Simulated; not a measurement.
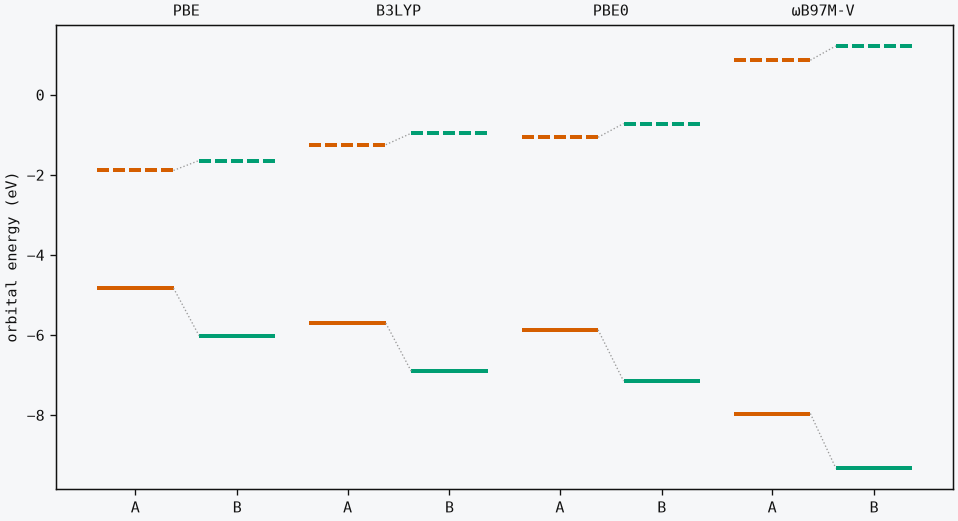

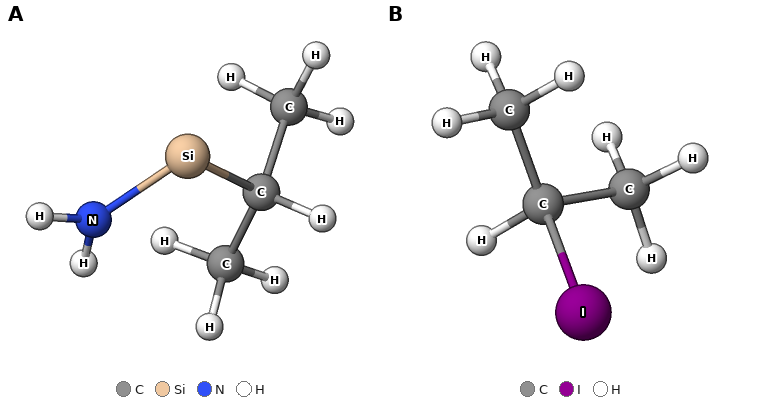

One change: A, C₃H₉NSi (SMILES CC(C)[Si]N), becomes B, C₃H₇I (SMILES CC(C)I). SiNH₂ (bound through Si) on C is replaced by I. HOMO (solid) and LUMO (dashed) computed in def2-TZVPP at PBE0-D4/def2-TZVP geometries, both minima by their frequencies, gas phase. Empty levels above zero depend strongly on the basis.

> What does the change do to HOMO and LUMO?

PBE: the HOMO falls by 1.18 eV, the LUMO rises by 0.25 eV, and the separation goes from 2.94 to 4.37 eV. B3LYP: the HOMO falls by 1.21 eV, the LUMO rises by 0.29 eV, and the separation goes from 4.46 to 5.95 eV. PBE0: the HOMO falls by 1.28 eV, the LUMO rises by 0.34 eV, and the separation goes from 4.81 to 6.43 eV. ωB97M-V: the HOMO falls by 1.37 eV, the LUMO rises by 0.36 eV, and the separation goes from 8.83 to 10.55 eV.

> Do the functionals agree on the effect?

They agree on the direction for both levels; the HOMO shift lies between −1.37 and −1.18 eV and the LUMO shift between 0.25 and 0.36 eV, while the separations themselves differ by up to 6.2 eV between functionals.

Caveats: core potentials past krypton; spin-orbit coupling is left out, and with I it can shift these values; one conformer of each flexible molecule.
